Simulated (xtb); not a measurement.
**GFN2-xTB (GBSA methanol, surface grid tight) run of BSiNH6O (SMILES OBN[SiH3])**

We compute a structure relaxation of BSiNH6O. 

Program for the calculation: xtb 6.7.1.

1 further run of the same task is left out (set aside as unsound or not needed).

## 1. The molecule

BSiNH6O: 10 atoms, total charge 0, spin state singlet. As SMILES, `OBN[SiH3]`. Geometry: optimised at GFN2-xTB. This is one conformer, not always the lowest. The run starts from this shape.

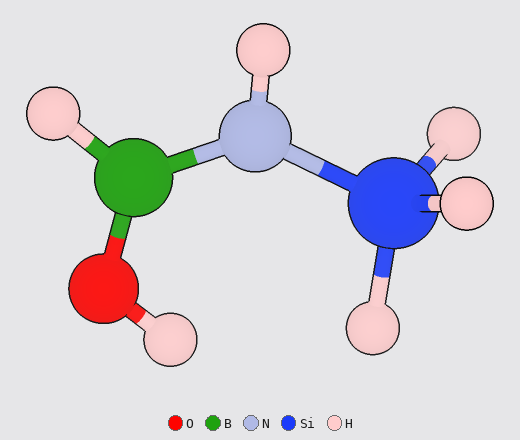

The structure, seen from a chosen angle (oxygen red, boron green, nitrogen light blue, silicon blue, hydrogen pink).

## 2. A structure relaxation at GFN2-xTB (GBSA methanol, surface grid tight)

Contents of detailed.inp:

```
$gbsa
   gbsagrid=tight
$end
```

Contents of input.xyz:

```xyz
10
start
O     -1.19804600     1.57758600    -0.63104300
B      0.07514400     1.22203000    -0.85318500
N      0.67475500     0.06315800    -0.28634900
Si     0.07499600    -1.17591700     0.76662700
H     -1.69341500     0.99420500    -0.05547000
H      0.70142500     1.92286200    -1.55465700
H      1.63960900    -0.07209000    -0.54688500
H      0.14216200    -2.46266800     0.06625500
H     -1.31731200    -0.87324700     1.11670300
H      0.90069200    -1.19590900     1.97798300
```

Started as:

```sh
xtb input.xyz --opt -I detailed.inp --gbsa methanol --gfn 2 --parallel 1 | tee xtb.out
```

The program printed:

```text
* xtb version 6.7.1
   ID    Z sym.   atoms
    1    8 O      1
    2    5 B      2
    3    7 N      3
    4   14 Si     4
    5    1 H      5-10

           -------------------------------------------------
          |                Calculation Setup                |
           -------------------------------------------------

          program call               : xtb input.xyz --opt -I detailed.inp --gbsa methanol --gfn 2 --parallel 1
          coordinate file            : input.xyz
          omp threads                :                     1

           -------------------------------------------------
          |                 G F N 2 - x T B                 |
           -------------------------------------------------

      * Hamiltonian:
        H0-scaling (s, p, d)           1.850000    2.230000    2.230000
        zeta-weighting                 0.500000
      * Dispersion:
        s8                             2.700000
        a1                             0.520000
        a2                             5.000000
        s9                             5.000000
      * Repulsion:
        kExp                           1.500000    1.000000
        rExp                           1.000000
      * Coulomb:
        alpha                          2.000000
        third order                    shell-resolved
        anisotropic                    true
        a3                             3.000000
        a5                             4.000000
        cn-shift                       1.200000
        cn-exp                         4.000000
        max-rad                        5.000000

      * Solvation model:               GBSA
        Solvent                        methanol
        Parameter file                 internal GFN2-xTB/GBSA
        Dielectric constant                3.2700E+01
        Reference state                gsolv [1 M gas/solution]
        Free energy shift                  3.3569E-03 Eh       2.1065E+00 kcal/mol
        Temperature                        2.9815E+02 K
        Density                            7.9200E-01 kg/L
        Solvent mass                       3.2040E+01 g/mol
        Interaction kernel             Still
        Born radius scaling (c1)           1.6087E+00
        Born radii integrator          GBOBC
        Born offset                        5.6550E-04 a0       1.0686E-03 AA
        H-bond correction              true
        Ion screening                  false
        Surface tension                    1.0000E-05 Eh       1.5569E+01 dyn/cm
        Grid points                               974 per atom

          ...................................................
          :                      SETUP                      :
          :.................................................:
          :  # basis functions                  28          :
          :  # atomic orbitals                  27          :
          :  # shells                           15          :
          :  # electrons                        24          :
          :  max. iterations                   250          :
          :  Hamiltonian                  GFN2-xTB          :
          :  restarted?                      false          :
          :  GBSA solvation                   true          :
          :  PC potential                    false          :
          :  electronic temp.          300.0000000     K    :
          :  accuracy                    1.0000000          :
          :  -> integral cutoff          0.2500000E+02      :
          :  -> integral neglect         0.1000000E-07      :
          :  -> SCF convergence          0.1000000E-05 Eh   :
          :  -> wf. convergence          0.1000000E-03 e    :
          :  Broyden damping             0.4000000          :
          :  net charge                          0          :
          :  unpaired electrons                  0          :
          ...................................................

 iter      E             dE          RMSdq      gap      omega  full diag
   1    -13.1019076 -0.131019E+02  0.777E+00    6.24       0.0  T
   2    -13.2278589 -0.125951E+00  0.467E+00    5.41       1.0  T
   3    -13.2304919 -0.263304E-02  0.197E+00    5.80       1.0  T
[... 9 lines of this table left out ...]
  13    -13.2400414  0.319595E-09  0.220E-04    5.82     143.4  T

   *** convergence criteria satisfied after 13 iterations ***

         #    Occupation            Energy/Eh            Energy/eV
      -------------------------------------------------------------
         1        2.0000           -0.7330009             -19.9460
       ...           ...                  ...                  ...
         6        2.0000           -0.4861181             -13.2279
         7        2.0000           -0.4824815             -13.1290
         8        2.0000           -0.4682104             -12.7407
[... 8 lines of this table left out ...]
        17                         -0.0644516              -1.7538
       ...                                ...                  ...
        27                          0.6875686              18.7097
      -------------------------------------------------------------
                  HL-Gap            0.2138472 Eh            5.8191 eV
             Fermi-level           -0.2934076 Eh           -7.9840 eV

[... 12 lines left out ...]
         :: total energy             -13.117877955096 Eh    ::
[... 45 lines left out ...]
          :   energy convergence         0.5000000E-05 Eh   :
          :   grad. convergence          0.1000000E-02 Eh/α :
[... 26 lines left out ...]
 * total energy  :   -13.1178780 Eh     change       -0.4251106E-09 Eh
[... 16 lines left out ...]
 * total energy  :   -13.1179562 Eh     change       -0.7826493E-04 Eh
[... 16 lines left out ...]
 * total energy  :   -13.1179972 Eh     change       -0.4098211E-04 Eh
[... 17 lines left out ...]
 * total energy  :   -13.1180022 Eh     change       -0.5020196E-05 Eh
[... 17 lines left out ...]
 * total energy  :   -13.1180041 Eh     change       -0.1893713E-05 Eh
[... 4 lines left out ...]
   *** GEOMETRY OPTIMIZATION CONVERGED AFTER 5 ITERATIONS ***
[... 2 lines left out ...]
 total energy gain   :        -0.0001262 Eh       -0.0792 kcal/mol
[... 15 lines left out ...]
 final structure:
[... 35 lines left out ...]
          |                Final Singlepoint                |
[... 18 lines left out ...]
          :  -> SCF convergence          0.1000000E-05 Eh   :
          :  -> wf. convergence          0.1000000E-03 e    :
[... 10 lines left out ...]
   *** convergence criteria satisfied after 3 iterations ***
[... 25 lines left out ...]
         :::::::::::::::::::::::::::::::::::::::::::::::::::::
         ::                     SUMMARY                     ::
         :::::::::::::::::::::::::::::::::::::::::::::::::::::
         :: total energy             -13.118004116561 Eh    ::
         :: total w/o Gsasa/hb       -13.110876943422 Eh    ::
         :: gradient norm              0.000373141934 Eh/a0 ::
         :: HOMO-LUMO gap              5.796934405774 eV    ::
         ::.................................................::
         :: SCC energy               -13.239438054899 Eh    ::
         :: -> isotropic ES            0.077073859646 Eh    ::
         :: -> anisotropic ES          0.003929700863 Eh    ::
         :: -> anisotropic XC          0.001653448096 Eh    ::
         :: -> dispersion             -0.005159020911 Eh    ::
         :: -> Gsolv                  -0.009329811828 Eh    ::
         ::    -> Gelec               -0.002202638689 Eh    ::
         ::    -> Gsasa               -0.005960585610 Eh    ::
         ::    -> Ghb                 -0.004523517051 Eh    ::
         ::    -> Gshift               0.003356929523 Eh    ::
         :: repulsion energy           0.121433938338 Eh    ::
         :: add. restraining           0.000000000000 Eh    ::
         :: total charge               0.000000000000 e     ::
         :::::::::::::::::::::::::::::::::::::::::::::::::::::

           -------------------------------------------------
          |                Property Printout                |
           -------------------------------------------------

    * Orbital Energies and Occupations

         #    Occupation            Energy/Eh            Energy/eV
      -------------------------------------------------------------
         1        2.0000           -0.7325823             -19.9346
         2        2.0000           -0.6818170             -18.5532
         3        2.0000           -0.5826408             -15.8545
[... 19 lines of this table left out ...]
        23                          0.4355718              11.8525
       ...                                ...                  ...
        27                          0.6871749              18.6990
      -------------------------------------------------------------
                  HL-Gap            0.2130334 Eh            5.7969 eV
             Fermi-level           -0.2935511 Eh           -7.9879 eV

     #   Z          covCN         q      C6AA      α(0)
     1   8 O        1.593    -0.492    22.760     6.438
     2   5 B        2.579     0.371    16.751     6.977
     3   7 N        2.520    -0.423    31.053     8.276
[... 6 lines of this table left out ...]
    10   1 H        0.917    -0.099     5.513     3.672

 Mol. C6AA /au·bohr⁶  :       1279.223375
 Mol. C8AA /au·bohr⁸  :      38524.187821
 Mol. α(0) /au        :         59.090498

Wiberg/Mayer (AO) data.
largest (>0.10) Wiberg bond orders for each atom

 ---------------------------------------------------------------------------
     #   Z sym  total        # sym  WBO       # sym  WBO       # sym  WBO
 ---------------------------------------------------------------------------
     1   8 O    2.166 --     2 B    1.224     5 H    0.861
     2   5 B    3.415 --     1 O    1.224     3 N    1.222     6 H    0.938
     3   7 N    3.348 --     2 B    1.222     4 Si   1.016     7 H    0.956
     4  14 Si   3.737 --     3 N    1.016     9 H    0.892    10 H    0.890
                             8 H    0.890
     5   1 H    0.888 --     1 O    0.861
     6   1 H    0.979 --     2 B    0.938
     7   1 H    0.973 --     3 N    0.956
     8   1 H    0.990 --     4 Si   0.890
     9   1 H    0.990 --     4 Si   0.892
    10   1 H    0.990 --     4 Si   0.890
 ---------------------------------------------------------------------------

Topologies differ in total number of bonds
Writing topology from bond orders to xtbtopo.mol

molecular dipole:
                 x           y           z       tot (Debye)
 q only:       -0.040      -0.820       0.564
   full:        0.058      -0.813       0.523       2.461
molecular quadrupole (traceless):
                xx          xy          yy          xz          yz          zz
 q only:        3.468       0.668      -3.122      -1.435       2.396      -0.345
  q+dip:        5.145       0.772      -4.650      -1.863       3.855      -0.495
   full:        4.981       0.935      -4.559      -1.968       3.645      -0.421

           -------------------------------------------------
          |                Geometry Summary                 |
           -------------------------------------------------

      molecular mass/u    :       74.9502794
   center of mass at/Å    :       -0.0868135       0.0598301      -0.0092569
  moments of inertia/u·Å² :        0.3397645E+02   0.1561245E+03   0.1842019E+03
rotational constants/cm⁻¹ :        0.4961564E+00   0.1079756E+00   0.9151713E-01

 * 9 selected distances

     #   Z          #   Z                                           value/Å
     1   8 O        2   5 B                                       1.3402685
     2   5 B        3   7 N                                       1.4184925
     3   7 N        4  14 Si                                      1.7371782 (max)
     1   8 O        5   1 H                                       0.9592615 (min)
     2   5 B        6   1 H                                       1.1796546
     3   7 N        7   1 H                                       1.0083285
     4  14 Si       8   1 H                                       1.4675865
     4  14 Si       9   1 H                                       1.4648610
     4  14 Si      10   1 H                                       1.4672672

 * 7 distinct bonds (by element types)

   Z      Z             #   av. dist./Å        max./Å        min./Å
   1 H    5 B           1     1.1796546     1.1796546     1.1796546
   1 H    7 N           1     1.0083285     1.0083285     1.0083285
   5 B    7 N           1     1.4184925     1.4184925     1.4184925
   1 H    8 O           1     0.9592615     0.9592615     0.9592615
   5 B    8 O           1     1.3402685     1.3402685     1.3402685
   1 H   14 Si          3     1.4665716     1.4675865     1.4648610
   7 N   14 Si          1     1.7371782     1.7371782     1.7371782

optimized geometry written to: xtbopt.xyz

           -------------------------------------------------
          | TOTAL ENERGY              -13.118004116561 Eh   |
          | GRADIENT NORM               0.000373141934 Eh/α |
          | HOMO-LUMO GAP               5.796934405774 eV   |
           -------------------------------------------------

------------------------------------------------------------------------
------------------------------------------------------------------------
 total:
 * wall-time:     0 d,  0 h,  0 min,  0.041 sec
 *  cpu-time:     0 d,  0 h,  0 min,  0.041 sec
 * ratio c/w:     0.995 speedup
 SCF:
 * wall-time:     0 d,  0 h,  0 min,  0.005 sec
 *  cpu-time:     0 d,  0 h,  0 min,  0.005 sec
 * ratio c/w:     1.000 speedup
 ANC optimizer:
 * wall-time:     0 d,  0 h,  0 min,  0.026 sec
 *  cpu-time:     0 d,  0 h,  0 min,  0.026 sec
 * ratio c/w:     0.993 speedup
```

Standard error:

```text
normal termination of xtb
```

Run time: 0.07 s. Hardware: 1 thread of Intel Xeon at 2.70GHz, shared host.

Steps, from the record of the run:

```csv
step,energy from the first frame kept (eV)
0,0.0000
1,-0.0021
2,-0.0032
3,-0.0034
4,-0.0034
```

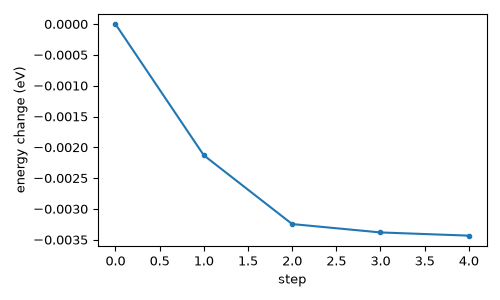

Energy along the run.

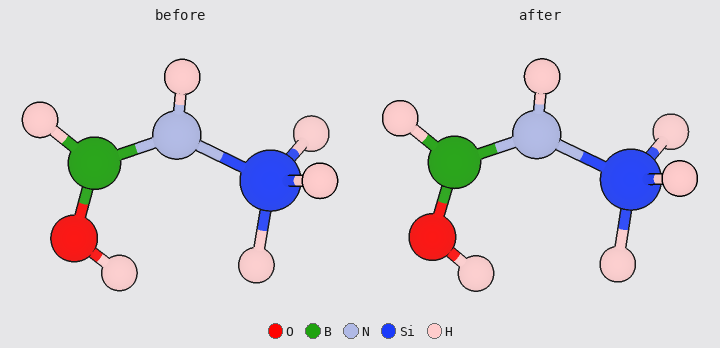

Before and after, at one scale.

After the run. Bond lengths: O1–B2 1.340 Å, B2–N3 1.418 Å, N3–Si4 1.737 Å, O1–H5 0.959 Å, B2–H6 1.180 Å, N3–H7 1.008 Å, Si4–H8 1.468 Å, Si4–H9 1.465 Å, Si4–H10 1.467 Å. Some angles: O1–B2–N3 124.5°, B2–N3–Si4 133.3°, O1–B2–H6 115.9°, N3–B2–H6 119.6°, B2–O1–H5 116.6°, B2–N3–H7 114.0°, Si4–N3–H7 112.7°, N3–Si4–H8 108.1°, N3–Si4–H9 109.3°, N3–Si4–H10 107.8°.

## 3. Outcome

Level: GFN2-xTB (GBSA methanol, surface grid tight).

| quantity | value |
| --- | --- |
| total energy at the end | -13.11800 Eh |
| dipole moment | 2.46 D |
| HOMO energy | -10.89 eV |
| LUMO energy | -5.09 eV |
| HOMO–LUMO gap | 5.80 eV |
| dispersion energy | -13.55 kJ/mol |
| solvent term in the energy | -24.5 kJ/mol |
| mean polarisability (D4 model) | 59.1 bohr³ |

What this shows: At the final geometry: Bond lengths: O1–B2 1.340 Å, B2–N3 1.418 Å, N3–Si4 1.737 Å, O1–H5 0.959 Å, B2–H6 1.180 Å, N3–H7 1.008 Å, Si4–H8 1.468 Å, Si4–H9 1.465 Å, Si4–H10 1.467 Å. Some angles: O1–B2–N3 124.5°, B2–N3–Si4 133.3°, O1–B2–H6 115.9°, N3–B2–H6 119.6°, B2–O1–H5 116.6°, B2–N3–H7 114.0°, Si4–N3–H7 112.7°, N3–Si4–H8 108.1°, N3–Si4–H9 109.3°, N3–Si4–H10 107.8°. The optimisation took 5 steps and changed the energy by -0.003 eV. Mulliken charges run from -0.49 on O1 to +0.49 on Si4.
